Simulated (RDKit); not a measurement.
# Run report: C₂H₁₀OSi₂, single-point calculation

- system: C₂H₁₀OSi₂
- method: MMFF94 (RDKit 2026.09.1)

The geometry comes from this level: PBE0-D4/def2-TZVP.

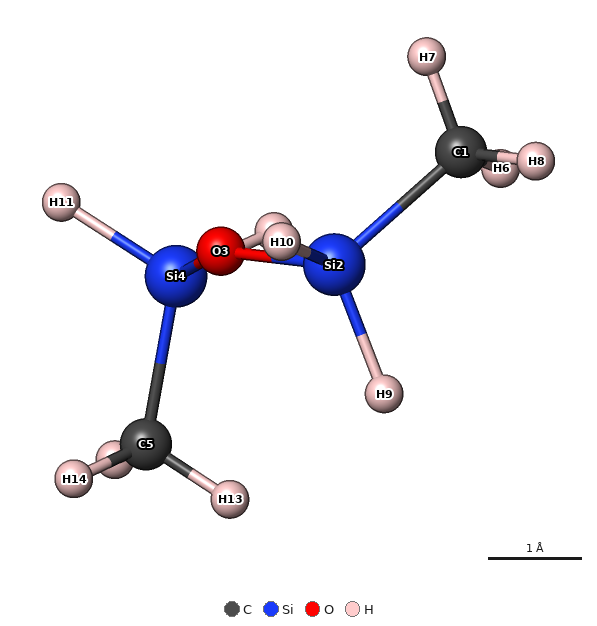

**Figure 1.** The input geometry (ball-and-stick view, seen at a tilt; atoms are numbered from 1 in the order of the input).

### The input (job.py)
```python
# MMFF94 energy with RDKit
import json
import numpy as np
from rdkit import Chem
from rdkit.Chem import AllChem
from rdkit.Chem import rdDetermineBonds

mol = Chem.MolFromXYZFile("mol.xyz")
rdDetermineBonds.DetermineBonds(mol, charge=0)
print("perceived SMILES:", Chem.MolToSmiles(Chem.RemoveHs(mol)))
symbols = [a.GetSymbol() for a in mol.GetAtoms()]
start = mol.GetConformer().GetPositions().copy()

props = AllChem.MMFFGetMoleculeProperties(mol, mmffVariant="MMFF94")
ff = AllChem.MMFFGetMoleculeForceField(mol, props)
e = ff.CalcEnergy()
g = np.array(ff.CalcGrad()).reshape(-1, 3)
print(f"MMFF94 energy {e:.5f} kcal/mol, gradient norm {np.linalg.norm(g):.4f} kcal/mol/angstrom")
print("atom  type  charge   gradient")
for i, a in enumerate(symbols):
    print(f"{a:<2}{i + 1:<3} {props.GetMMFFAtomType(i):4d} {props.GetMMFFPartialCharge(i):8.4f}  " + " ".join(f"{c:9.4f}" for c in g[i]))
names = ["Bond", "Angle", "StretchBend", "Oop", "Torsion", "VdW", "Ele"]
terms = []
for name in names:
    for other in names:
        getattr(props, f"SetMMFF{other}Term")(other == name)
    terms.append(AllChem.MMFFGetMoleculeForceField(mol, props).CalcEnergy())
    print(f"{name:<12} {terms[-1]:11.5f} kcal/mol")
json.dump(dict(symbols=symbols, start=start.tolist(), energy=e, gradient=g.tolist(), charges_other=[props.GetMMFFPartialCharge(i) for i in range(len(symbols))], atom_types=[str(props.GetMMFFAtomType(i)) for i in range(len(symbols))], energy_term_names=names, energy_terms=terms), open("results.json", "w"))
```

### File mol.xyz
```
15

C     -2.625720     0.310300    -0.248710
Si    -1.173950    -0.669330    -0.875010
O      0.204290     0.210220    -0.800740
Si     1.347440     0.853310     0.178220
C      2.479970    -0.466230     0.838180
H     -2.484490     0.598240     0.795950
H     -2.766780     1.219460    -0.837920
H     -3.541630    -0.283550    -0.315050
H     -1.013500    -1.909330    -0.062520
H     -1.378520    -1.057260    -2.294720
H      2.111540     1.845700    -0.621250
H      0.686300     1.563810     1.310310
H      1.926560    -1.199290     1.430200
H      2.981860    -0.993370     0.023410
H      3.246620    -0.022690     1.479650
```

Run on 1 thread of Intel Xeon @ 2.50GHz (Skylake/Cascade Lake), 12 GiB of memory available, shared host.

Launch command:
```bash
python job.py
```

### Log
```
perceived SMILES: C[SiH2]O[SiH2]C
MMFF94 energy -29.96679 kcal/mol, gradient norm 19.2701 kcal/mol/angstrom
atom  type  charge   gradient
C 1      1  -0.0805    -0.1977    5.5763    2.3463
Si2     19   0.7779     6.6675   -0.1392   -5.0591
O 3      6  -0.5948    -2.7414   -2.8627   10.7148
Si4     19   0.7779    -3.6725    3.2990   -6.7507
C 5      1  -0.0805    -0.1580   -6.0060   -0.7962
H 6      5   0.0000    -0.0869   -0.3828   -0.7649
H 7      5   0.0000     0.2435   -0.9238    0.3487
H 8      5   0.0000     0.6564   -0.3709   -0.1517
H 9      5  -0.2000    -0.0659   -2.0699    1.4571
H 10     5  -0.2000     1.6330    0.3995   -1.4581
H 11     5  -0.2000    -0.7429    0.5357   -2.0086
H 12     5  -0.2000    -0.8553    1.0949    2.1213
H 13     5   0.0000     0.3778    0.7005   -0.3600
H 14     5   0.0000    -0.4963    0.6711    0.5910
H 15     5   0.0000    -0.5610    0.4785   -0.2299
Bond             0.74429 kcal/mol
Angle            1.11971 kcal/mol
StretchBend     -0.66502 kcal/mol
Oop              0.00000 kcal/mol
Torsion          0.09891 kcal/mol
VdW             -0.66819 kcal/mol
Ele            -30.59650 kcal/mol
```

### Summary

| quantity | value |
| --- | --- |
| outcome | converged |
| total energy | −0.047755 hartree |
| largest force | 0.495 eV/Å |
| peak memory | 0.074 GiB |
